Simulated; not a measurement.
# WBrCl3: one candidate of a structure search

Where does this trial cell of WBrCl3 go when cell and atoms are let free?

Computed with an electronic-structure code (DFT PBE, scalar-relativistic, plane waves, PAW, unless a step's input says otherwise).

1 further run of the same task is left out (set aside as unsound or not needed).

### Step 1. Starting point

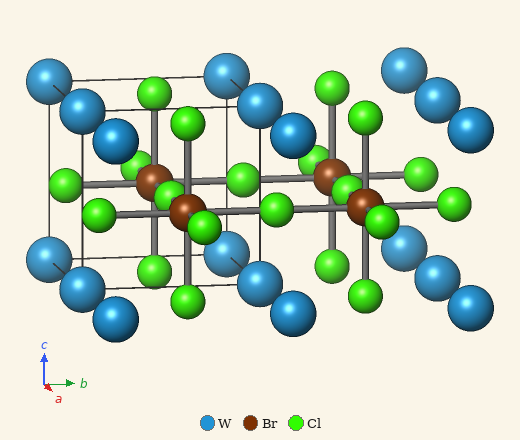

The starting structure, seen slightly off an axis (tungsten blue, bromine brown, chlorine green). 2×2×1 cells are drawn. Atoms on the faces are drawn again on the opposite ones.

Coordinates:

```xyz
5
Lattice="4.9823 0.0000 0.0000 0.0000 4.9823 0.0000 0.0000 0.0000 4.9823" Properties=species:S:1:pos:R:3 pbc="T T T"
W     0.0000    0.0000    0.0000
Br    2.4912    2.4912    2.4912
Cl    2.4912    2.4912    0.0000
Cl    0.0000    2.4912    2.4912
Cl    2.4912    0.0000    2.4912
```

A structure generator made this guess: species swapped into a database cell of Ag3SI (Pm-3m, No. 221), with Cl on the Ag sites, Br on the S sites and W on the I sites. Lengths come from tabulated atomic sizes and are only a guess.

### Step 2. Probe: one point on a coarse mesh

Input file input.yaml:

```yaml
crystal:
  lattice:
    - [4.982327, 0.0, 0.0]
    - [0.0, 4.982327, 0.0]
    - [0.0, 0.0, 4.982327]
  atoms:
    - { symbol: W, position: [0.0, 0.0, 0.0] }
    - { symbol: Br, position: [0.5, 0.5, 0.5] }
    - { symbol: Cl, position: [0.5, 0.5, 0.0] }
    - { symbol: Cl, position: [0.0, 0.5, 0.5] }
    - { symbol: Cl, position: [0.5, 0.0, 0.5] }
basis:
  ecutwfc: 420
kpoints:
  mp_grid: { grid: [4, 4, 4] }
hamiltonian:
  xc: pbe
scf:
  occupations: { method: gaussian, width: 0.1 }
  lower_state_search: "off"
output:
  forces: true
  stress: true
  eigenvalues: true
```

On the command line:

```
$ dft run input.yaml --threads 1 --pin off --max-ram 2560MiB --backend cpu --events-out ev --progress --plain --runs-dir out
```

Log, shortened:

```text
[...]
SCF converged after 10 iterations
Free energy (F): -16395.972778 eV
[...]
E sigma→0 (E₀):  -16395.918022 eV
Entropy (-TS):   -0.109511 eV (-21.902 meV/atom)
Fermi energy:    6.536573 eV
[...]
--- Forces (eV/Å), atoms counted from 1 ---
  atom   1  W      0.00000000     0.00000000    -0.00000000
  atom   2  Br     0.00000000    -0.00000000    -0.00000000
  atom   3  Cl     0.00000000    -0.00000000     0.00000000
  atom   4  Cl     0.00000000    -0.00000000     0.00000000
  atom   5  Cl     0.00000000    -0.00000000     0.00000000
[...]
--- Stress (GPa, compression-positive) ---
        4.661286       0.000000       0.000000
        0.000000       4.661286       0.000000
        0.000000       0.000000       4.661286
  P = ⅓ Tr σ = 4.6613 GPa (46.613 kbar)
--- Band table (eV; the first three rows and the last of 10) ---
[...]
```

It took 3 s on 1 thread of Arm Neoverse V2, shared host; peak memory 0.36 GiB.

Read-out: pressure 4.7 GPa, largest force 0.00 eV/Å, gap on this mesh none (metal). A guess like this is first relaxed loosely on the coarse mesh.

### Step 3. Coarse relaxation

input.yaml, as its differences from that of step 2:

```diff
@@ -24 +24,9 @@
   eigenvalues: true
+  populations: true
+magnetization:
+  spin_polarized: true
+relax:
+  adjacent_minimum: "off"
+  f_tol: 0.04
+  max_steps: 70
+  cell: { stress_tol: 0.4 }
```

On the command line:

```
$ dft run input.yaml --threads 1 --pin off --max-ram 2560MiB --backend cpu --events-out ev --progress --plain --runs-dir out
```

Log:

```text
Warning: RAYON_NUM_THREADS=1 ignored (pool sized by the plan → 1); use --threads N
band count auto-derived: 28 (N_el = 42.0; filled up to band 21; 26 by the electrons, moments and atoms)
Engine: dft, aarch64-unknown-linux-gnu
Pseudopotentials: kind: paw
Pseudopotential: W, paw, valence charge 14, recommended cutoff 420 eV (normal), W.paw
Pseudopotential: Br, paw, valence charge 7, recommended cutoff 420 eV (normal), Br.paw
Pseudopotential: Cl, paw, valence charge 7, recommended cutoff 420 eV (normal), Cl.paw
Functional definition: PBE
  parameter kappa = 0.804
  parameter beta = 0.06672455060314922
  exchange = pbe_x(kappa = kappa, mu = beta*pi^2/3)
  correlation = pbe_c(beta = beta)
Crystal: 5 atoms, lattice volume = 123.679 Å³
Basis set: ecut = 420 eV, 2469 PW (Γ), exchange–correlation on 72×72×72 points (8 copies of the dense FFT grid, shifted against one another)
Bands: 28, of which v1, the nominal top of the filled ones, is band 21 counted from 1 (20 counted from 0)
Symmetry: 48 space group operations
Space group: Pm-3m (ITA 221), of the structure as read, at distance tolerance 5.0e-5 Å
k-points: 10 of 64
Non-local potential: W, projectors of the file, l = 0: 3, l = 1: 2, l = 2: 2, l = 3: 1
Non-local potential: Br, projectors of the file, l = 0: 2, l = 1: 2, l = 2: 2
Non-local potential: Cl, projectors of the file, l = 0: 2, l = 1: 2, l = 2: 2
PAW form: soft (Blöchl's): semilocal exchange-correlation on the pseudo side does not see the compensation charge
PAW one-centre angular grid: W, 590 points (default); XC on 64 Gauss nodes
PAW one-centre angular grid: Br, 110 points (default); XC on 64 Gauss nodes
PAW one-centre angular grid: Cl, 110 points (default); XC on 64 Gauss nodes
Initial density: superposition of atomic densities (chi_scale 0.1, normalization cell, long waves kept (reshape's long-wave potential 0.02 eV rms))
Initial wavefunctions: pseudopotential atomic-orbital guess
Functional: x = pbe(κ = 0.804, μ = 0.2195149727645171), c = pbe(β = 0.06672455060314922)
SCF iter   1: F=—  HF=-16400.517403 eV  |F-HF|=—  |Δ(HF+E_count)|=         —  Δρ=4.98e-2 (↑4.98e-2 ↓4.98e-2)  dr2=3.94e1  dr2_m=0.00e0  M=0.000 μB ∫|m|=0.000 μB  β_m=0.30  ethr=3.10e-3  ⟨swp⟩=6.0  Hψ=1334  notcnv=0
preconditioner: auto → Kerker (q_TF=auto, 2.279 Å⁻¹)  [metal: Δε(μ)=0.046 eV  Ē_g=7.722 eV  σ=0.100 eV  W_gap=0.25  n_scr=26 (ndim 8)  ℏωp=19.5 eV  f_vac=0.000  D(μ)=20.44/eV (n_scr^D=340)]
spin=Collinear: Kerker preconditioning applied to the charge; magnetization (m = ρ↑ − ρ↓) channel mixes plain (no charge-response kernel on spin).
SCF iter   2: F=—  HF=-16394.003769 eV  |F-HF|=—  |Δ(HF+E_count)|=    6.51e0  Δρ=7.01e-2 (↑7.01e-2 ↓5.98e-2)  dr2=1.94e0  dr2_m=4.67e0  M=7.107 μB ∫|m|=7.110 μB  ethr=3.10e-3  ⟨swp⟩=2.8  Hψ=641  notcnv=0  defer=9
Mixer restart at iter 2: flushing history
SCF iter   3: F=—  HF=-16398.999057 eV  |F-HF|=—  |Δ(HF+E_count)|=         —  Δρ=2.68e-2 (↑2.68e-2 ↓1.19e-2)  dr2=4.77e0  dr2_m=1.51e-1  M=6.495 μB ∫|m|=6.497 μB  β_m=0.30  ethr=3.10e-3  ⟨swp⟩=4.0  Hψ=1451  notcnv=0  defer=12
preconditioner: auto → Resta (q_TF=auto, 2.279 Å⁻¹)  ε∞=5.7  [insulator: Δε(μ)=0.100 eV  Ē_g=8.963 eV  σ=0.100 eV  W_gap=0.50  n_scr=26 (ndim 8)  ℏωp=19.5 eV  f_vac=0.000  D(μ)=4.00/eV (n_scr^D=26)  ε∞_Penn≈5.7]
spin=Collinear: Resta preconditioning applied to the charge; magnetization (m = ρ↑ − ρ↓) channel mixes plain (no charge-response kernel on spin).
SCF iter   4: F=—  HF=-16398.387133 eV  |F-HF|=—  |Δ(HF+E_count)|=   6.12e-1  Δρ=9.52e-3 (↑6.65e-3 ↓9.52e-3)  dr2=2.04e-1  dr2_m=3.74e-2  M=6.349 μB ∫|m|=6.352 μB  β_m=0.32  ethr=3.10e-3  ⟨swp⟩=2.2  Hψ=854  notcnv=0  defer=20
SCF iter   5: F=—  HF=-16398.363965 eV  |F-HF|=—  |Δ(HF+E_count)|=   2.32e-2  Δρ=6.93e-3 (↑6.63e-3 ↓6.93e-3)  dr2=1.00e-1  dr2_m=3.25e-2  M=6.145 μB ∫|m|=6.148 μB  β_m=0.66  ethr=4.85e-4  ⟨swp⟩=1.1  Hψ=551  notcnv=0  defer=20
SCF iter   6: F=—  HF=-16398.375980 eV  |F-HF|=—  |Δ(HF+E_count)|=   1.20e-2  Δρ=5.38e-3 (↑5.38e-3 ↓3.28e-3)  dr2=2.41e-1  dr2_m=5.64e-3  M=6.242 μB ∫|m|=6.244 μB  β_m=0.57  ethr=2.38e-4  ⟨swp⟩=2.5  Hψ=933  notcnv=0  defer=20
SCF iter   7: F=—  HF=-16398.363544 eV  |F-HF|=—  |Δ(HF+E_count)|=   1.24e-2  Δρ=1.10e-3 (↑8.02e-4 ↓1.10e-3)  dr2=7.35e-3  dr2_m=2.08e-4  M=6.025 μB ∫|m|=6.027 μB  β_m=0.60  ethr=2.38e-4  ⟨swp⟩=1.0  Hψ=621  notcnv=0  defer=20
SCF iter   8: F=—  HF=-16398.363388 eV  |F-HF|=—  |Δ(HF+E_count)|=   1.55e-4  Δρ=4.34e-4 (↑3.38e-4 ↓4.34e-4)  dr2=8.11e-4  dr2_m=5.64e-5  M=5.973 μB ∫|m|=5.975 μB  β_m=0.80  ethr=1.75e-5  ⟨swp⟩=1.2  Hψ=568  notcnv=0  defer=20
SCF iter   9: F=—  HF=-16398.363596 eV  |F-HF|=—  |Δ(HF+E_count)|=   2.08e-4  Δρ=1.96e-4 (↑1.64e-4 ↓1.96e-4)  dr2=7.59e-5  dr2_m=2.85e-5  M=5.936 μB ∫|m|=5.938 μB  β_m=0.90  ethr=1.93e-6  ⟨swp⟩=2.5  Hψ=867  notcnv=0  defer=20
SCF iter  10: F=—  HF=-16398.363635 eV  |F-HF|=—  |Δ(HF+E_count)|=   3.90e-5  Δρ=2.21e-4 (↑2.21e-4 ↓1.92e-4)  dr2=2.48e-4  dr2_m=3.16e-5  M=5.918 μB ∫|m|=5.920 μB  β_m=0.90  ethr=1.81e-7  ⟨swp⟩=2.4  Hψ=860  notcnv=0  defer=20
SCF iter  11: F=—  HF=-16398.363655 eV  |F-HF|=—  |Δ(HF+E_count)|=   2.00e-5  Δρ=1.38e-4 (↑1.38e-4 ↓1.23e-4)  dr2=1.00e-4  dr2_m=1.26e-5  M=5.907 μB ∫|m|=5.910 μB  β_m=0.95  ethr=1.81e-7  ⟨swp⟩=1.5  Hψ=725  notcnv=0  defer=20
SCF iter  12: F=—  HF=-16398.363670 eV  |F-HF|=—  |Δ(HF+E_count)|=   1.53e-5  Δρ=3.19e-5 (↑3.19e-5 ↓2.57e-5)  dr2=6.34e-6  dr2_m=5.31e-7  M=5.888 μB ∫|m|=5.890 μB  β_m=0.97  ethr=1.81e-7  ⟨swp⟩=2.1  Hψ=837  notcnv=0  defer=20
SCF iter  13: F=—  HF=-16398.363671 eV  |F-HF|=—  |Δ(HF+E_count)|=   4.87e-7  Δρ=4.71e-6 (↑4.71e-6 ↓1.55e-6)  dr2=1.20e-7  dr2_m=4.66e-9  M=5.885 μB ∫|m|=5.887 μB  β_m=0.99  ethr=1.51e-8  ⟨swp⟩=1.9  Hψ=804  notcnv=0  defer=20
SCF iter  14: F=-16398.363671 eV  HF=-16398.363671 eV  |F-HF|=1.71e-8  |Δ(HF+E_count)|=   2.85e-8  Δρ=1.88e-6 (↑1.88e-6 ↓1.46e-6)  dr2=2.19e-8  dr2_m=1.62e-9  M=5.885 μB ∫|m|=5.887 μB  ethr=2.38e-10  ⟨swp⟩=7.5  Hψ=2248  notcnv=0
SCF 1 converged in 14 iterations: F = -16398.363671 eV  dr2 = 2.19e-8
relax step   1: F+E_penalty+E_count = -16398.36367099 eV  Δ(F+E_penalty+E_count) = +0.000e0 eV  max|allowed force component| = 1.018e-29 eV/Å  Δτ_max = 0.0000 Å  P = +7.106 GPa  Ω = 123.679 Å³  (14 SCF iters, dr2 threshold 1.00e-7 eV, accepted)
[... 19 lines left out ...]
relax step   2: F+E_penalty+E_count = -16398.78971675 eV  Δ(F+E_penalty+E_count) = -4.260e-1 eV  max|allowed force component| = 4.549e-30 eV/Å  Δτ_max = 0.0000 Å  P = +1.989 GPa  Ω = 139.485 Å³  energy of the carried Pulay correction = -1.256e-3 eV  (12 SCF iters, dr2 threshold 5.00e-7 eV, accepted)
[... 18 lines left out ...]
relax step   3: F+E_penalty+E_count = -16398.84305385 eV  Δ(F+E_penalty+E_count) = -5.334e-2 eV  max|allowed force component| = 2.472e-30 eV/Å  Δτ_max = 0.0000 Å  P = +0.455 GPa  Ω = 146.764 Å³  energy of the carried Pulay correction = -1.785e-3 eV  (12 SCF iters, dr2 threshold 5.00e-7 eV, accepted)
[... 13 lines left out ...]
relax step   4: F+E_penalty+E_count = -16398.84651183 eV  Δ(F+E_penalty+E_count) = -3.458e-3 eV  max|allowed force component| = 2.183e-30 eV/Å  Δτ_max = 0.0000 Å  P = -0.022 GPa  Ω = 149.517 Å³  energy of the carried Pulay correction = -1.978e-3 eV  (7 SCF iters, dr2 threshold 5.00e-7 eV, accepted)
[... 12 lines left out ...]
relax step   5: F+E_penalty+E_count = -16398.84878581 eV  Δ(F+E_penalty+E_count) = -2.274e-3 eV  max|allowed force component| = 2.130e-30 eV/Å  Δτ_max = 0.0000 Å  P = -0.008 GPa  Ω = 149.517 Å³  stress off target by 7.89e-3 GPa  SCF on the basis re-selected at this cell (its energy is not comparable with the rows above)  (7 SCF iters)
basis re-selected at this cell: Δ(F+E_penalty+E_count) = -2.274e-3 eV, ΔP = +0.014 GPa vs the last step (what re-selecting the basis moved, of the pressure what is left beyond the Pulay correction that the steps carried, after the strain that the cell walked since its last selection, with what the two solves' SCF thresholds leave and, on support functions, any second-order correction that the steps lacked; it is no measure of the basis error at this ecutwfc). This SCF's stress stands 7.89e-3 GPa from its target on what of the cell is left free (relax.cell.stress_tol is 4.00e-1 GPa) and its largest allowed force component is 2.13e-30 eV/Å (relax.f_tol is 4.00e-2 eV/Å): within both
SCF converged after 7 iterations
Magnetization: 6.2658 μB (24.1329 up, 17.8671 down)
Absolute magnetization: 6.2681 μB (∫|ρ↑−ρ↓|, with the PAW one-centre terms)
Spin contamination: 0.0313 ħ² per cell (⟨S²⟩ above its minimum at these occupations)
Per-site moments (μB) at R_I (Å): [(4.3123621181728815, 1.5481251338555817), (0.5419972131976979, 1.0946897802746134), (0.20735266822544968, 1.0946897802746134), (0.20735266822544943, 1.0946897802746134), (0.2073526682254498, 1.0946897802746134)]
Free energy (F): -16398.848786 eV
Harris-Foulkes:  -16398.848786 eV  (|F-HF|=1.78e-10)
Internal energy: -16398.797681 eV  (E = F + TS)
E sigma→0 (E₀):  -16398.823234 eV
Entropy (-TS):   -0.051105 eV (-10.221 meV/atom)
Fermi energy:    3.909591 eV
--- Per-component energies (eV) ---
  E_band       = -395.695197
  E_kinetic    = 1056.286525
  E_local      = -2269.865928  (includes V_loc(G=0)·N_el)
  E_nonlocal   = 163.970589
  E_hartree    = 739.288868
  E_xc         = -842.477580
  E_vxc        = -695.150324  (∫ρ·V_xc dr)
  E_paw        = -12788.824638  (= ΣΔE_a)
  E_vpaw       = -129.513610  (= ΣTr[D̂ρ^β])
  E_aug_tail   = 0.000231  (compensation charges beyond the density's cutoff)
  E_ewald      = -2457.175748
  E_smearing   = -0.051105  (= −TS)
  E_closure    = 0.000000  (closes the sum)
  Σ components = -16398.848786   (vs F -16398.848786, Δ=0.00e0)
--- Forces (eV/Å), atoms counted from 1 ---
  atom   1  W     -0.00000000     0.00000000     0.00000000
  atom   2  Br    -0.00000000    -0.00000000    -0.00000000
  atom   3  Cl     0.00000000     0.00000000    -0.00000000
  atom   4  Cl     0.00000000    -0.00000000    -0.00000000
  atom   5  Cl     0.00000000     0.00000000     0.00000000
  max |Σ_I F_I| component: 2.37e-30 eV/Å
--- Stress (GPa, compression-positive) ---
       -0.007894      -0.000000       0.000000
       -0.000000      -0.007894      -0.000000
        0.000000      -0.000000      -0.007894
  P = ⅓ Tr σ = -0.0079 GPa (-0.079 kbar)
--- Band table (eV; the first three rows and the last of 20) ---
  k-point 0 ↑: bands = ["-70.1501", "-34.6804", "-34.6804", "-34.6804", "-13.3180", "-10.7773", "-10.7773", "-9.7321", "-2.5781", "-2.5781", "-2.5781", "1.3238", "1.3238", "1.3238", "1.4307", "1.4307", "1.4307", "2.4646", "3.3627", "3.3627", "3.5732", "3.5732", "3.5732", "5.0133", "5.0133", "5.0133", "10.0524", "10.0524"]
[... 3 lines left out ...]
--- Relaxed structure (4 steps of the walk, 4 accepted, 1 SCFs on fresh bases) ---
  F+E_penalty+E_count = -16398.84878581 eV   max|allowed force component| = 2.130e-30 eV/Å   (the final SCF, on the basis selected at the relaxed cell)
  cell:  # Å, volume = 149.5173 Å³
    - [5.30758681345267, 1.2839532962581572e-34, -1.2839532962581571e-33]
    - [1.2839532962581572e-34, 5.30758681345267, 0.0]
    - [-1.2839532962581571e-33, 2.5679065925163143e-34, 5.30758681345267]
  atoms:
    - { symbol: W, position: [1.121001660212826e-34, -4.831903707728766e-37, -9.663807415628337e-36] }
    - { symbol: Br, position: [0.5, 0.5, 0.5] }
    - { symbol: Cl, position: [0.5, 0.5, 2.4159518539045037e-36] }
    - { symbol: Cl, position: [-4.2520752628693756e-35, 0.5, 0.5] }
    - { symbol: Cl, position: [0.5, -2.0938249400931924e-36, 0.5] }
--- Löwdin populations: 5 sites ---
  site symbol       q [e]    m [muB]
     0      W     13.3094     4.9170
     1     Br      6.5363     0.6427
     2     Cl      7.3262     0.2202
     3     Cl      7.3262     0.2202
     4     Cl      7.3262     0.2202
  spilling = 0.004182 (of n_electrons = 42.000000)
```

Run time: 27 s. Hardware: 1 thread of Arm Neoverse V2, shared host; peak memory 0.42 GiB.

The steps of the relaxation:

```
step  energy from step 1 (eV/cell)  largest force component (eV/Å)  pressure (GPa)  volume (Å³)
   1                        0.0000                          0.0000            7.11       123.68
   2                       -0.4260                          0.0000            1.99       139.49
   3                       -0.4794                          0.0000            0.45       146.76
   4                       -0.4828                          0.0000           -0.02       149.52
   5                       -0.4851                          0.0000           -0.01       149.52
```

Step 1 is the start. Step 5 repeats the geometry before it on a plane-wave basis chosen anew for that cell, so its energy need not be comparable with the rows above.

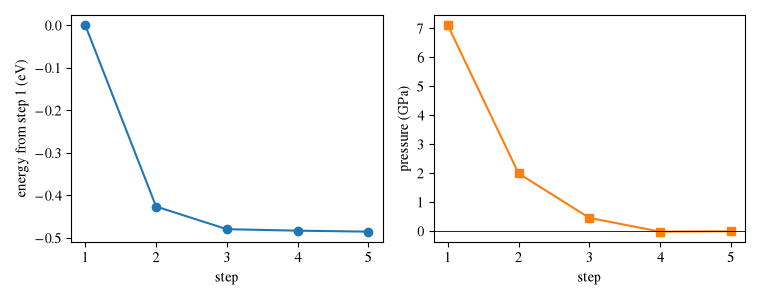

Energy and pressure along the relaxation.

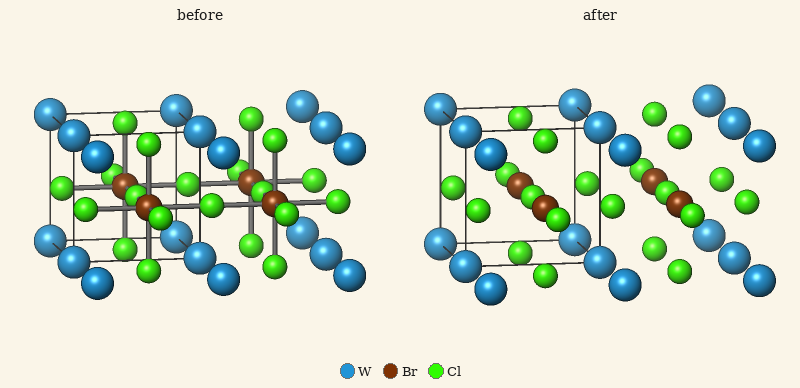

Before and after, at one scale.

|  | before | after | change |
| --- | --- | --- | --- |
| a (Å) | 4.982 | 5.308 | +6.5 % |
| b (Å) | 4.982 | 5.308 | +6.5 % |
| c (Å) | 4.982 | 5.308 | +6.5 % |
| volume (Å³/atom) | 24.74 | 29.90 | +20.9 % |
| shortest distance (Å) | 2.491 | 2.654 | +6.5 % |
| space group (0.01 Å) | Pm-3m | Pm-3m | same |

The run keeps the 48 symmetry operations of the start, so it could not have lowered the symmetry.

Per atom:

```tsv
atom	moment in the atom's sphere (μB)	Löwdin electrons
W1	4.31	13.31
Br2	0.54	6.54
Cl3	0.21	7.33
Cl4	0.21	7.33
Cl5	0.21	7.33
```

The Löwdin counts miss 0.18 of the 42 electrons, which the atomic orbitals do not span, so they are no charges.

(Continued in part 2 of 2.)
